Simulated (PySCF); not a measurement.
# C10H14F4O2Si4: what the fields show

Input

```
{"job": {"xc": "PBE0", "basis": "6-31G*", "kind": "nmr", "pop": true}, "charge": 0, "multiplicity": 1}
C     -3.429470    -3.502545    -1.268842
Si    -2.733196    -1.771033    -1.567817
F     -3.736908    -0.992308    -2.573715
C     -1.033502    -1.734109    -2.297936
C      0.132306    -1.619138    -2.599329
Si     1.926654    -1.230413    -2.829366
C      2.364182    -0.465492    -4.501476
F      2.770860    -2.604193    -2.668813
C      2.293888    -0.149530    -1.370536
C      2.375362     0.556343    -0.392321
Si     2.487597     1.654086     1.095795
C      4.074229     2.666783     1.184938
O      2.273940     0.911378     2.503538
F      1.216021     2.670939     0.892235
C     -2.535075    -0.747700    -0.036518
C     -2.249335    -0.083855     0.932765
Si    -1.799333     0.916391     2.425744
C     -3.115010     0.915894     3.774662
O     -1.377560     2.435842     2.121626
F     -0.461049     0.149202     2.985007
H     -4.422795    -3.454750    -0.829624
H     -2.795173    -4.069804    -0.594506
H     -3.506772    -4.060217    -2.198852
H      3.428106    -0.252263    -4.568947
H      1.828581     0.465679    -4.659313
H      2.110057    -1.136922    -5.317891
H      4.944354     2.022884     1.258098
H      4.193709     3.286726     0.301560
H      4.072172     3.318816     2.053651
H      1.450698     0.499868     2.769447
H     -2.785171     1.482926     4.640378
H     -4.037686     1.362820     3.419642
H     -3.340041    -0.094544     4.102340
H     -0.598089     2.681827     1.621911
```

Command:

```sh
OMP_NUM_THREADS=1 python ens_run.py task.json out
```

Geometry: GFN2-xTB.

Theory: PySCF, PBE0/6-31G*, SCF density, gas phase, non-relativistic.

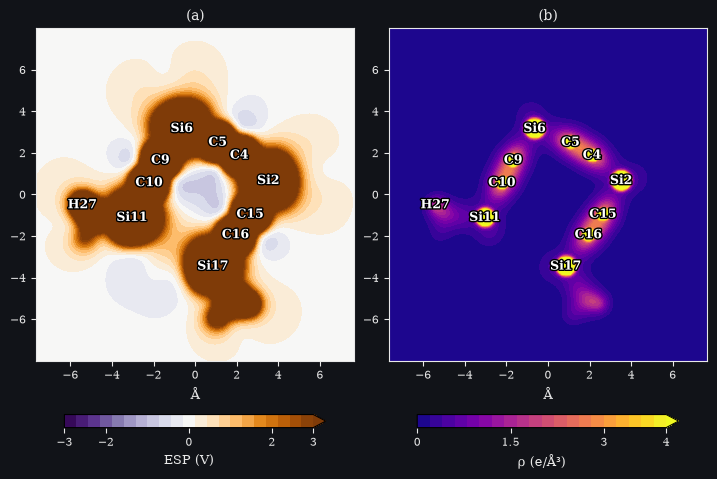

Figure 1. (a) electrostatic potential; (b) total electron density on the plane of atoms C4, Si2 and C15.

Question: Read the bonding off the picture.

Answer:
- The section cuts through Si, C and H sites.
- C–C (1.21 Å): ρ is about 2.8 e/Å³ halfway.
- C–Si (1.85 Å): ρ at the midpoint is about 0.97 e/Å³.
- In this plane, outside the dense part of the molecule, the potential is most negative (−0.8 V) near C4 and C5.

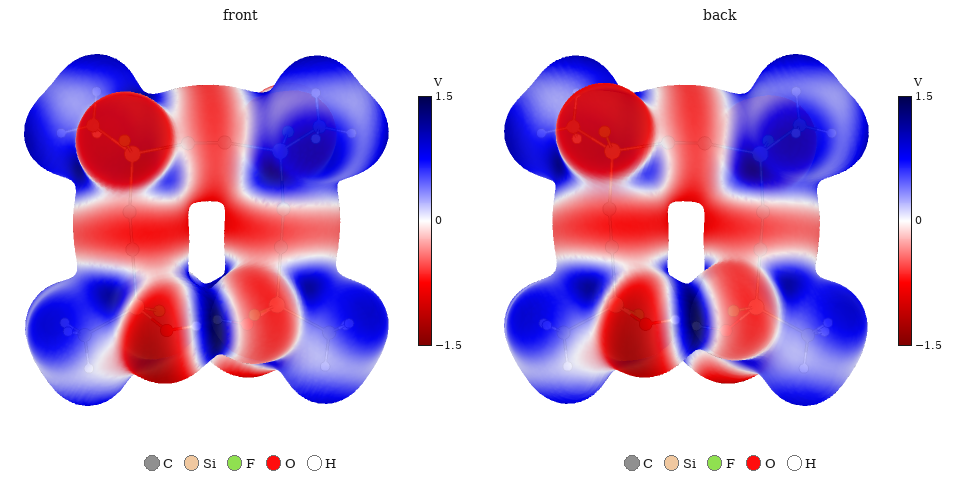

Figure 2. The molecular electrostatic potential painted on the density surface at 0.002 e/bohr³, seen from the front and from behind; the colour scale runs from red (negative) to blue (positive).

Question: Describe the electrostatic potential map.

Answer: The most negative region (about −1.3 V, or −30 kcal/mol for a unit charge) lies over O13 and O19, the most positive (about +1.4 V, or +32 kcal/mol for a unit charge) over Si11, Si17, H30 and H34.

Question: How polar is the molecule by this calculation?

Answer: Its dipole moment is 0.40 D.

The PBE0/6-31G* NMR shielding run behind this (34 atoms in its input) took 3.5 min of wall time on one thread of Arm Neoverse V2, with a peak memory of 2.1 GiB. The host was shared with other jobs.
